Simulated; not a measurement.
**Geometry relaxation of WPH$_{8}$Cl (part 1 of 2)**

The run: geometry relaxation of WPH$_{8}$Cl. Method and program: RKS PBE0-D4/def2-SVP.

The input holds or restrains some coordinates. It belongs to a series of runs on one base structure; here: pulled along the bonds that form and break, towards end A. Figures and captions count atoms from 1; the log counts them from 0 in places.

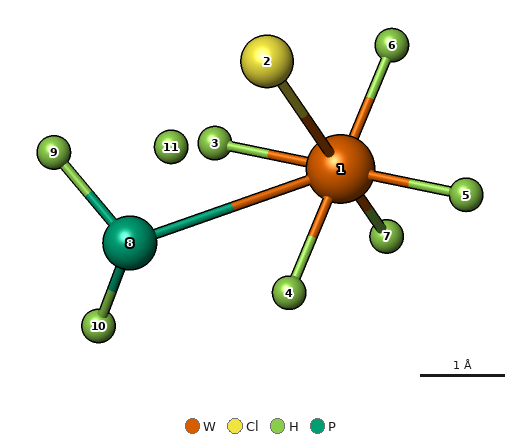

Fig. 1: The structure as given in the input (ball-and-stick view, seen at a tilt; atoms are numbered from 1 in the order of the input). Sticks mark near contacts.

**The input**
```yaml
crystal:
  periodic: [false, false, false]
  atoms:
    - { symbol: W, position_ang: [0.0, 0.0, 0.0] }
    - { symbol: Cl, position_ang: [0.0, 0.0, 2.74] }
    - { symbol: H, position_ang: [1.72, 0.0, 0.0] }
    - { symbol: H, position_ang: [0.0, 1.72, 0.0] }
    - { symbol: H, position_ang: [-1.72, 0.0, 0.0] }
    - { symbol: H, position_ang: [0.0, -1.72, 0.0] }
    - { symbol: H, position_ang: [0.0, 0.0, -1.72] }
    - { symbol: P, position_ang: [1.8007, 1.8758, 0.864] }
    - { symbol: H, position_ang: [2.8278, 1.2389, 1.6094] }
    - { symbol: H, position_ang: [2.3703, 2.5373, -0.256] }
    - { symbol: H, position_ang: [1.0633, 1.1076, 2.1871] }
basis:
  gaussian: { orbitals: def2-SVP }
hamiltonian:
  xc: pbe0
  dispersion: d4
relax:
  f_tol: 0.15
  max_steps: 25
  restrain:
    - { distance: [0, 7], at: 3.64, k: 30.0 }
    - { distance: [10, 1], at: 2.57, k: 30.0 }
    - { distance: [0, 1], at: 2.39, k: 30.0 }
    - { distance: [10, 7], at: 1.42, k: 30.0 }
output:
  orbitals: {}
```

Launch command:
```bash
dft run input.yaml --threads 2 --pin off --max-ram 3072MiB --backend cpu --events-out ev --progress --plain --runs-dir out
```

**Log**
```
The last accepted step is kept in [file] (removed where the run ends without a failure and the disk answers)
Engine: dft, x86_64-unknown-linux-gnu
Functional definition: PBE0
  parameter a = 0.25
  parameter kappa = 0.804
  parameter beta = 0.06672455060314922
  exchange = (1 - a)*pbe_x(kappa = kappa, mu = beta*pi^2/3) + a*exact_x
  correlation = pbe_c(beta = beta)
1143 factors; integrals over basis functions are off by at most 5.2e-4 eV
mean field evaluation 1: about -23742.3432 eV, gradient 2.1e1 eV
mean field evaluation 2: about -23740.4981 eV, gradient 3.1e1 eV
mean field evaluation 4: about -23744.1173 eV, gradient 4.9e0 eV
mean field evaluation 8: about -23744.2646 eV, gradient 4.8e-1 eV
mean field evaluation 16: about -23744.2911 eV, gradient 2.6e-2 eV
mean field evaluation 32: about -23744.2911 eV, gradient 4.7e-5 eV
mean field -23744.29109450 eV, -872.5866032644 hartree, gradient 4.7e-5 eV, S^2 0.000000; 4 other end points of the search recorded, 0 dependent functions left out
the calculation of the forces begins
reference -23744.29113867 eV, -872.5866048875 hartree; 27, 27 occupied and 81, 81 virtual orbitals, 1143 factors
relax step   1: F+E_penalty+E_count = -23744.55950904 eV  Δ(F+E_penalty+E_count) = +0.000e0 eV  max|allowed force component| = 3.392e0 eV/Å  E_restraint = 28.35029632 eV  max|allowed force component, restraints' pulls added| = 2.296e1 eV/Å  Δτ_max = 0.0000 Å  (95 SCF iters, accepted)
  distance W 0 - P 7 = 2.7400 Å
  distance H 10 - Cl 1 = 1.6319 Å
  distance W 0 - Cl 1 = 2.7400 Å
  distance H 10 - P 7 = 1.6984 Å
these checks for a lower state are left out or cut short: starts, cluster_reference, orbital_swaps, neighbouring_geometries, increment
1143 factors; integrals over basis functions are off by at most 7.3e-4 eV
mean field -23743.57076433 eV, -872.5601316187 hartree, gradient 1.5e-5 eV, S^2 0.000000; 0 other end points of the search recorded, 0 dependent functions left out
[... from here on the field's lines of each further geometry are left out, up to the last ...]
relax step   2: F+E_penalty+E_count = -23743.83711319 eV  Δ(F+E_penalty+E_count) = +7.224e-1 eV  max|allowed force component| = 5.551e0 eV/Å  E_restraint = 12.39789833 eV  max|allowed force component, restraints' pulls added| = 1.529e1 eV/Å  Δτ_max = 0.1910 Å  (63 SCF iters, accepted)
relax step   3: F+E_penalty+E_count = -23744.34641244 eV  Δ(F+E_penalty+E_count) = -5.093e-1 eV  max|allowed force component| = 5.219e0 eV/Å  E_restraint = 3.21888672 eV  max|allowed force component, restraints' pulls added| = 6.787e0 eV/Å  Δτ_max = 0.1948 Å  (52 SCF iters, accepted)
relax step   4: F+E_penalty+E_count = -23745.84425750 eV  Δ(F+E_penalty+E_count) = -1.498e0 eV  max|allowed force component| = 3.129e0 eV/Å  E_restraint = 0.48377666 eV  max|allowed force component, restraints' pulls added| = 4.828e0 eV/Å  Δτ_max = 0.1948 Å  (50 SCF iters, accepted)
relax step   5: F+E_penalty+E_count = -23747.64992408 eV  Δ(F+E_penalty+E_count) = -1.806e0 eV  max|allowed force component| = 2.035e0 eV/Å  E_restraint = 0.06614613 eV  max|allowed force component, restraints' pulls added| = 1.858e0 eV/Å  Δτ_max = 0.1983 Å  (43 SCF iters, accepted)
relax step   6: F+E_penalty+E_count = -23749.50576408 eV  Δ(F+E_penalty+E_count) = -1.856e0 eV  max|allowed force component| = 1.306e0 eV/Å  E_restraint = 0.13922641 eV  max|allowed force component, restraints' pulls added| = 1.943e0 eV/Å  Δτ_max = 0.1947 Å  (42 SCF iters, accepted)
relax step   7: F+E_penalty+E_count = -23750.13579856 eV  Δ(F+E_penalty+E_count) = -6.300e-1 eV  max|allowed force component| = 8.216e-1 eV/Å  E_restraint = 0.04746498 eV  max|allowed force component, restraints' pulls added| = 1.342e0 eV/Å  Δτ_max = 0.1949 Å  (39 SCF iters, accepted)
relax step   8: F+E_penalty+E_count = -23750.25613940 eV  Δ(F+E_penalty+E_count) = -1.203e-1 eV  max|allowed force component| = 3.920e-1 eV/Å  E_restraint = 0.01195583 eV  max|allowed force component, restraints' pulls added| = 3.991e-1 eV/Å  Δτ_max = 0.1235 Å  (34 SCF iters, accepted)
relax step   9: F+E_penalty+E_count = -23750.31648657 eV  Δ(F+E_penalty+E_count) = -6.035e-2 eV  max|allowed force component| = 4.472e-1 eV/Å  E_restraint = 0.00675581 eV  max|allowed force component, restraints' pulls added| = 1.424e-1 eV/Å  Δτ_max = 0.1996 Å  (38 SCF iters, accepted)
relax step  10: F+E_penalty+E_count = -23750.33429431 eV  Δ(F+E_penalty+E_count) = -1.781e-2 eV  max|allowed force component| = 6.291e-1 eV/Å  E_restraint = 0.01156476 eV  max|allowed force component, restraints' pulls added| = 6.291e-1 eV/Å  Δτ_max = 0.1944 Å  (38 SCF iters, accepted)
relax step  11: F+E_penalty+E_count = -23750.36557090 eV  Δ(F+E_penalty+E_count) = -3.128e-2 eV  max|allowed force component| = 3.794e-1 eV/Å  E_restraint = 0.01173206 eV  max|allowed force component, restraints' pulls added| = 3.746e-1 eV/Å  Δτ_max = 0.0898 Å  (33 SCF iters, accepted)
relax step  12: F+E_penalty+E_count = -23750.40081772 eV  Δ(F+E_penalty+E_count) = -3.525e-2 eV  max|allowed force component| = 4.973e-1 eV/Å  E_restraint = 0.02108463 eV  max|allowed force component, restraints' pulls added| = 3.376e-1 eV/Å  Δτ_max = 0.1905 Å  (35 SCF iters, accepted)
relax step  13: F+E_penalty+E_count = -23750.45824119 eV  Δ(F+E_penalty+E_count) = -5.742e-2 eV  max|allowed force component| = 5.988e-1 eV/Å  E_restraint = 0.02655730 eV  max|allowed force component, restraints' pulls added| = 5.716e-1 eV/Å  Δτ_max = 0.1939 Å  (33 SCF iters, accepted)
relax step  14: F+E_penalty+E_count = -23750.55694364 eV  Δ(F+E_penalty+E_count) = -9.870e-2 eV  max|allowed force component| = 8.296e-1 eV/Å  E_restraint = 0.01700853 eV  max|allowed force component, restraints' pulls added| = 5.406e-1 eV/Å  Δτ_max = 0.1971 Å  (34 SCF iters, accepted)
relax step  15: F+E_penalty+E_count = -23750.68987171 eV  Δ(F+E_penalty+E_count) = -1.329e-1 eV  max|allowed force component| = 1.060e0 eV/Å  E_restraint = 0.01507437 eV  max|allowed force component, restraints' pulls added| = 7.590e-1 eV/Å  Δτ_max = 0.1973 Å  (34 SCF iters, accepted)
relax step  16: F+E_penalty+E_count = -23750.85460796 eV  Δ(F+E_penalty+E_count) = -1.647e-1 eV  max|allowed force component| = 1.222e0 eV/Å  E_restraint = 0.01884382 eV  max|allowed force component, restraints' pulls added| = 7.171e-1 eV/Å  Δτ_max = 0.1963 Å  (34 SCF iters, accepted)
relax step  17: F+E_penalty+E_count = -23751.01155906 eV  Δ(F+E_penalty+E_count) = -1.570e-1 eV  max|allowed force component| = 1.234e0 eV/Å  E_restraint = 0.02484397 eV  max|allowed force component, restraints' pulls added| = 8.104e-1 eV/Å  Δτ_max = 0.2000 Å  (32 SCF iters, accepted)
relax step  18: F+E_penalty+E_count = -23751.07674832 eV  Δ(F+E_penalty+E_count) = -6.519e-2 eV  max|allowed force component| = 1.546e0 eV/Å  E_restraint = 0.03501023 eV  max|allowed force component, restraints' pulls added| = 3.130e-1 eV/Å  Δτ_max = 0.1994 Å  (32 SCF iters, accepted)
relax step  19: F+E_penalty+E_count = -23751.08164648 eV  Δ(F+E_penalty+E_count) = -4.898e-3 eV  max|allowed force component| = 1.223e0 eV/Å  E_restraint = 0.03199008 eV  max|allowed force component, restraints' pulls added| = 1.832e-1 eV/Å  Δτ_max = 0.0849 Å  (32 SCF iters, accepted)
the calculation of the forces begins
reference -23750.83107611 eV, -872.8269431555 hartree; 27, 27 occupied and 81, 81 virtual orbitals, 1143 factors
relax step  20: F+E_penalty+E_count = -23751.08377318 eV  Δ(F+E_penalty+E_count) = -2.127e-3 eV  max|allowed force component| = 1.274e0 eV/Å  E_restraint = 0.02859556 eV  max|allowed force component, restraints' pulls added| = 4.836e-2 eV/Å  Δτ_max = 0.0698 Å  (31 SCF iters, accepted)
```

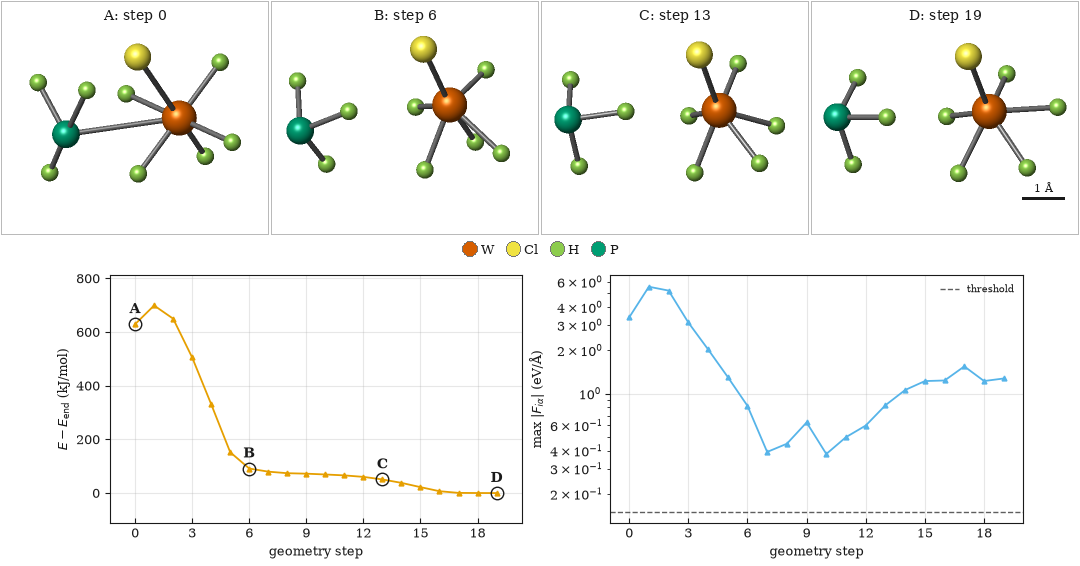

Fig. 2: Frames of the restrained relaxation (ball-and-stick view, seen at a tilt) above the curves, on which the letters mark them (the first geometry is step 0 here and step 1 in the log).

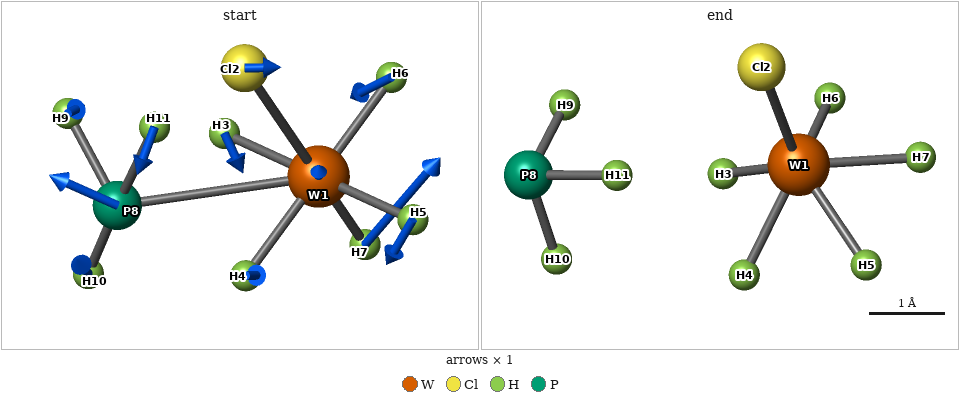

Fig. 3: Before (left) and after (right) the restrained relaxation, at one scale (ball-and-stick view, seen at a tilt). The blue arrows give the displacements, at true length. H7 moves most after the best rigid fit: 1.96 Å. By element the largest moves are H 1.96 Å, P 1.07 Å, Cl 0.50 Å, W 0.25 Å. Among the contacts that change: W1–P8 2.740 → 3.648 Å, W1–Cl2 2.740 → 2.347 Å, P8–H11 1.698 → 1.424 Å, W1–H3 1.720 → 1.671 Å. Bonds break: W1–P8 (2.74 → 3.65 Å). Among the angles that change: H10–P8–H11 177.9° → 94.4°, Cl2–W1–H7 180.0° → 109.2°, H3–W1–H5 180.0° → 116.7°. After 19 geometry steps the energy has fallen by 629.5 kJ/mol. Largest force component: 3.4 eV/Å at the start, 1.3 eV/Å at the end. (Atoms are counted from 1 in the order of the input.)

```
  distance W 0 - P 7 = 3.6477 Å
  distance H 10 - Cl 1 = 2.5726 Å
  distance W 0 - Cl 1 = 2.3473 Å
  distance H 10 - P 7 = 1.4242 Å
1143 factors; integrals over basis functions are off by at most 7.5e-4 eV
mean field -23750.83103497 eV, -872.8269416437 hartree, gradient 1.8e-5 eV, S^2 0.000000; 1 other end points of the search recorded, 0 dependent functions left out
the calculation of the forces begins
reference -23750.83107611 eV, -872.8269431555 hartree; 27, 27 occupied and 81, 81 virtual orbitals, 1143 factors
Total energy: -23751.08381432 eV, -872.8362311136 hartree
Atom 0 at    -0.056954    -0.080324     0.242446 Å, force    -0.266197    -0.238688     1.206001 eV/Å
Atom 1 at    -0.347343    -0.278035     2.563311 Å, force     0.112633     0.026924    -1.274121 eV/Å
Atom 2 at     1.424092     0.238068    -0.463411 Å, force    -0.010690    -0.008014     0.002773 eV/Å
Atom 3 at     0.117126     1.413289    -0.488940 Å, force     0.003966     0.006397    -0.000596 eV/Å
Atom 4 at    -1.404042     0.529927    -0.530488 Å, force    -0.024406    -0.003930     0.007471 eV/Å
Atom 5 at     0.736648    -1.382163    -0.441653 Å, force    -0.002177     0.010574     0.009329 eV/Å
Atom 6 at    -1.032329    -1.196620    -0.530652 Å, force    -0.005332    -0.007475    -0.007648 eV/Å
Atom 7 at     2.408885     2.204491     1.658407 Å, force     0.253509     0.199648     0.052350 eV/Å
Atom 8 at     2.937995     0.937102     1.272789 Å, force    -0.021698    -0.022341     0.010906 eV/Å
Atom 9 at     2.203172     2.638805     0.316365 Å, force     0.015537     0.003427     0.006835 eV/Å
Atom 10 at     1.074849     1.735060     1.826326 Å, force    -0.055145     0.033478    -0.013301 eV/Å
Dipole moment:     0.113804     0.073753    -0.086996 e Å
```

**Trajectory as extended XYZ (Å, eV, eV/Å), 20 frames, from step=1 to step=20**
```
11
Properties=species:S:1:pos:R:3:forces:R:3 step=1 energy=-23744.55951
W     0.0000    0.0000    0.0000    0.2153   1.3686   3.3915
Cl    0.0000    0.0000    2.7400    0.9008   0.6785  -0.6443
H     1.7200    0.0000    0.0000    2.1626  -0.7501  -0.9029
H     0.0000    1.7200    0.0000   -0.3654   2.0947  -1.0485
H    -1.7200    0.0000    0.0000   -1.0050  -0.5633  -0.7515
H     0.0000   -1.7200    0.0000    0.0272  -1.0795  -0.4767
H     0.0000    0.0000   -1.7200    0.0834   0.1225   0.1656
P     1.8007    1.8758    0.8640   -1.5850  -1.9739   0.3012
H     2.8278    1.2389    1.6094    1.2114  -0.0977  -0.9806
H     2.3703    2.5373   -0.2560    0.1345   0.1237   0.3544
H     1.0633    1.1076    2.1871   -1.7797   0.0764   0.5914
11
Properties=species:S:1:pos:R:3:forces:R:3 step=2 energy=-23743.83711
W    -0.1150   -0.1084    0.0573    3.0022   3.3634   5.5515
Cl   -0.1053   -0.1127    2.7008    0.3354   0.2752  -1.0198
H     1.7336   -0.0082   -0.0094    0.4450   0.0849  -1.3759
H    -0.0030    1.7338   -0.0108    0.1297   0.5648  -0.9142
H    -1.7423   -0.0081   -0.0088   -2.1980   0.3022  -1.6718
H    -0.0009   -1.7424   -0.0054    0.6498  -2.1657  -1.0410
H    -0.0001    0.0006   -1.7127   -0.2628  -0.1823   1.0000
P     1.8906    1.9855    0.9519   -2.3012  -2.9883   0.1159
H     2.8558    1.2324    1.6058    1.9434  -0.0708  -0.7498
H     2.3767    2.5428   -0.2540    0.1282   0.2126   0.2369
H     1.1720    1.2444    2.1099   -1.8717   0.6039  -0.1317
11
Properties=species:S:1:pos:R:3:forces:R:3 step=3 energy=-23744.34641
W    -0.1972   -0.1987    0.1867    3.5792   3.9918   5.2189
Cl   -0.2324   -0.2507    2.6609   -0.4578  -0.4293  -1.0527
H     1.7238    0.0070   -0.0458   -1.3334  -0.0837  -1.2401
H     0.0075    1.7273   -0.0272    0.0116  -1.0292  -0.8341
H    -1.7903    0.0128   -0.0575   -1.5995   0.7601  -1.8787
H     0.0226   -1.7926   -0.0353    1.0344  -1.8625  -1.5298
H    -0.0119   -0.0090   -1.6713   -0.5083  -0.4689   1.7212
P     1.9908    2.0756    1.0190   -0.7097  -0.9067   1.0667
H     2.9051    1.2309    1.5927    2.1960  -0.2060  -0.5877
H     2.3808    2.5489   -0.2543   -0.3946  -0.4003  -0.1144
H     1.2632    1.4080    2.0565   -1.8180   0.6348  -0.7693
11
Properties=species:S:1:pos:R:3:forces:R:3 step=4 energy=-23745.84426
W    -0.2303   -0.2305    0.2997    2.9323   3.1290   2.6626
Cl   -0.3113   -0.3420    2.6572   -0.4084  -0.4239  -0.5314
H     1.6559    0.0021   -0.0861   -2.1660  -0.2463  -0.7038
H     0.0076    1.6735   -0.0551   -0.2765  -2.0430  -0.6712
H    -1.8124    0.0463   -0.1236   -0.5113   0.7067  -1.4054
H     0.0619   -1.8209   -0.0936    0.8330  -0.5604  -1.3338
H    -0.0332   -0.0304   -1.6057   -0.4791  -0.5183   1.9607
P     2.1115    2.1994    1.1086    0.9156   1.1496   1.7448
H     2.9746    1.2271    1.5740    1.6054  -0.2801  -0.6343
H     2.3651    2.5286   -0.2601   -0.8154  -1.0839   0.0331
H     1.2728    1.5066    2.0093   -1.6295   0.1708  -1.1213
```

A run of the PBE0-D4/def2-SVP relaxation behind this (11 atoms in its input) needed 2.2 min of wall time on 2 threads of Intel Xeon Platinum 8259CL (Skylake/Cascade Lake), with a peak memory of 0.28 GiB. The host was shared, and the program was a development build.
